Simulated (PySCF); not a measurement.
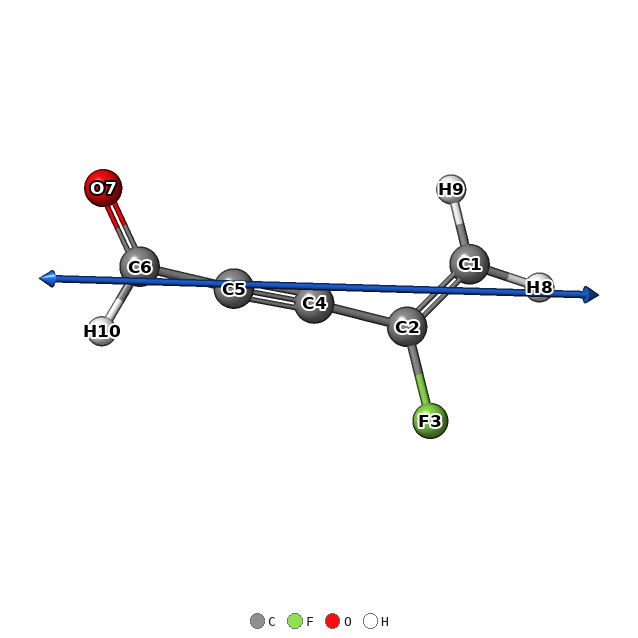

The double arrow shows the direction of the transition dipole to excited singlet state 3 (its length means nothing). The computed structure is the end point of a GFN2-xTB optimisation. No frequency run is at hand to confirm it as a minimum. Level of theory: TDDFT CAM-B3LYP/def2-SVPD, vertical, gas phase, core orbitals frozen in the response (PySCF 2.14.0).

**How is the transition polarised?**

In the molecular plane, nearly parallel to the C4–C5 bond.

**Give its energy, strength and character.**

4.90 eV (253 nm), oscillator strength 0.41, mainly HOMO → LUMO (weight 0.88); transition dipole 4.69 D.

Time and hardware: the TDDFT CAM-B3LYP/def2-SVPD run behind this (10 atoms in its input) took 21 s (wall time) on one thread of Arm Neoverse V2, with a peak memory of 0.73 GiB. The host was shared, so the time is rough.
